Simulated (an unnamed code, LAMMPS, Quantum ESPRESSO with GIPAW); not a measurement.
# A simulated 17O 3Q-MAS spectrum of Si15H4O28

The model is an amorphous silica with Si-H groups of 47 atoms, Si15H4O28, relaxed by DFT; shifts by GIPAW (PBE, against liquid water), field gradients by PAW. The triple-quantum MAS spectrum is simulated at 14.1 T (81.4 MHz, spin 5/2), sheared, with both axes in ppm so that δ_F1 = δ_iso − (10/17) δ_QIS and the centre of gravity δ_F2 = δ_iso + δ_QIS.

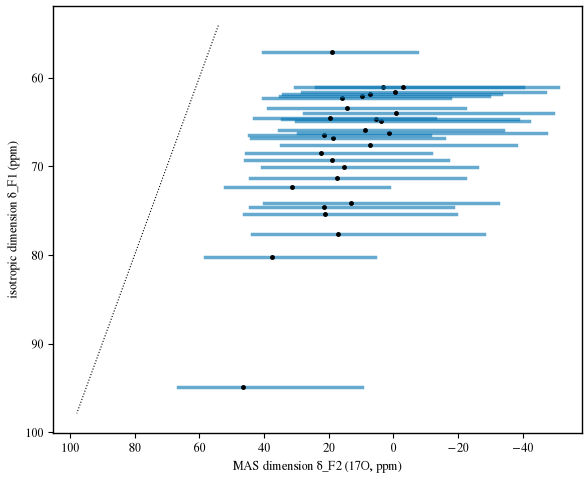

Each bar is the ridge of one atom, or of like atoms, drawn over its width; the dot is its centre of gravity, and the dotted line is δ_F1 = δ_F2.

| ridge | atoms | δ_F1 (ppm) | δ_F2 (ppm) |
| --- | --- | --- | --- |
| 1 | 1 | 94.85 | 46.34 |
| 2 | 1 | 80.17 | 37.54 |
| 3 | 1 | 77.57 | 17.13 |
| 4 | 1 | 75.32 | 21.21 |
| 5 | 1 | 74.56 | 21.36 |
| 6 | 1 | 74.14 | 13.14 |
| 7 | 1 | 72.33 | 31.43 |
| 8 | 1 | 71.25 | 17.52 |
| 9 | 1 | 70.10 | 15.19 |
| 10 | 1 | 69.29 | 18.91 |
| 11 | 1 | 68.43 | 22.18 |
| 12 | 1 | 67.62 | 7.17 |
| 13 | 1 | 66.73 | 18.74 |
| 14 | 1 | 66.42 | 21.51 |
| 15 | 1 | 66.21 | 1.24 |
| 16 | 1 | 65.85 | 8.74 |
| 17 | 1 | 64.82 | 3.78 |
| 18 | 1 | 64.67 | 5.43 |
| 19 | 1 | 64.51 | 19.67 |
| 20 | 1 | 63.96 | -0.94 |
| 21 | 1 | 63.43 | 14.35 |
| 22 | 1 | 62.31 | 15.77 |
| 23 | 1 | 62.03 | 9.59 |
| 24 | 1 | 61.77 | 7.11 |
| 25 | 1 | 61.62 | -0.46 |
| 26 | 1 | 61.06 | 3.21 |
| 27 | 1 | 60.98 | -2.91 |
| 28 | 1 | 57.10 | 19.03 |

Q: What are the isotropic shift and the quadrupolar product behind each ridge?

δ_iso = (17 δ_F1 + 10 δ_F2) / 27 and δ_QIS = (17/27)(δ_F2 − δ_F1) = −6000 (P_Q/ν0)² ppm, with P_Q = |C_Q| (1 + η²/3)^½.

| ridge | δ_iso (ppm) | P_Q (MHz) | surroundings in the model | mean bond (Å) | bridge angle (°) |
| --- | --- | --- | --- | --- | --- |
| 1 | 76.9 | 5.81 | bridging Si-O-Si | 1.620 | 149 |
| 2 | 64.4 | 5.45 | bridging Si-O-Si | 1.649 | 124 |
| 3 | 55.2 | 6.48 | bridging Si-O-Si | 1.615 | 168 |
| 4 | 55.3 | 6.14 | bridging Si-O-Si | 1.635 | 147 |
| 5 | 54.9 | 6.08 | bridging Si-O-Si | 1.627 | 155 |
| 6 | 51.5 | 6.51 | bridging Si-O-Si | 1.632 | 159 |
| 7 | 57.2 | 5.33 | bridging Si-O-Si | 1.632 | 131 |
| 8 | 51.3 | 6.11 | bridging Si-O-Si | 1.626 | 138 |
| 9 | 49.8 | 6.18 | bridging Si-O-Si | 1.624 | 143 |
| 10 | 50.6 | 5.92 | bridging Si-O-Si | 1.631 | 131 |
| 11 | 51.3 | 5.67 | bridging Si-O-Si | 1.638 | 123 |
| 12 | 45.2 | 6.48 | bridging Si-O-Si | 1.644 | 138 |
| 13 | 49.0 | 5.78 | bridging Si-O-Si | 1.638 | 128 |
| 14 | 49.8 | 5.59 | bridging Si-O-Si | 1.648 | 129 |
| 15 | 42.1 | 6.72 | bridging Si-O-Si | 1.638 | 149 |
| 16 | 44.7 | 6.30 | bridging Si-O-Si | 1.626 | 149 |
| 17 | 42.2 | 6.52 | bridging Si-O-Si | 1.635 | 148 |
| 18 | 42.7 | 6.42 | bridging Si-O-Si | 1.641 | 135 |
| 19 | 47.9 | 5.59 | bridging Si-O-Si | 1.632 | 132 |
| 20 | 39.9 | 6.72 | bridging Si-O-Si | 1.625 | 159 |
| 21 | 45.3 | 5.84 | bridging Si-O-Si | 1.633 | 131 |
| 22 | 45.1 | 5.69 | bridging Si-O-Si | 1.627 | 130 |
| 23 | 42.6 | 6.04 | bridging Si-O-Si | 1.628 | 137 |
| 24 | 41.5 | 6.17 | bridging Si-O-Si | 1.629 | 135 |
| 25 | 38.6 | 6.57 | bridging Si-O-Si | 1.628 | 146 |
| 26 | 39.6 | 6.34 | bridging Si-O-Si | 1.627 | 145 |
| 27 | 37.3 | 6.67 | bridging Si-O-Si | 1.631 | 148 |
| 28 | 43.0 | 5.15 | bridging Si-O-Si | 1.621 | 123 |

The last columns come from the model and can't be read from the spectrum alone. The shares of structural units belong to this one small cell, cooled at 20 K/ps, and are not those of a real glass. The Si-H groups were made from Si-F groups after the quench, so their surroundings are those of a fluorinated melt. In tests on four oxide crystals this set-up gave field gradients 4 to 9 % above those of a second PAW code at oxygen, and 6 % below at Al in corundum. The response used a single k-point, (¼, ¼, ¼). In tests on three oxide cells of about 25 atoms that left errors of 1 to 3.5 ppm on Si and Al, under 1 ppm on B, Li and H and 5 to 12 ppm on O (r.m.s., against a shifted 2×2×2 mesh); other nuclei were not tested. Spans missed by up to 10 ppm on Si and Al and by tens of ppm on O, so none are given for anions. The reference line of 17O has a scatter of 5.0 ppm.

Wall times in the study that this comes from, which may hold more runs than are used here (PBE, Si15H4O28, 47 atoms), on shared hosts:

| program | run | k-mesh | cutoff | hardware | wall time |
| --- | --- | --- | --- | --- | --- |
| unnamed code | SCF and fields at the nuclei | 2×2×2 | 420 eV | 4 threads of Arm Neoverse V1 | 32 s |

Each time is that of one step. Some steps read the files of earlier runs, which need not all be listed here.

[Hosts, paths, dates, database ids (printed as entryN), source tags and the programs' standing remarks are cut or masked in the printed files.]

[Where a shifted k mesh is named, it is that of the shielding runs; field gradients and relaxations by the unnamed code can have run on the unshifted mesh.]

[This study's Quantum ESPRESSO runs used a patched development version (8.0dev).]
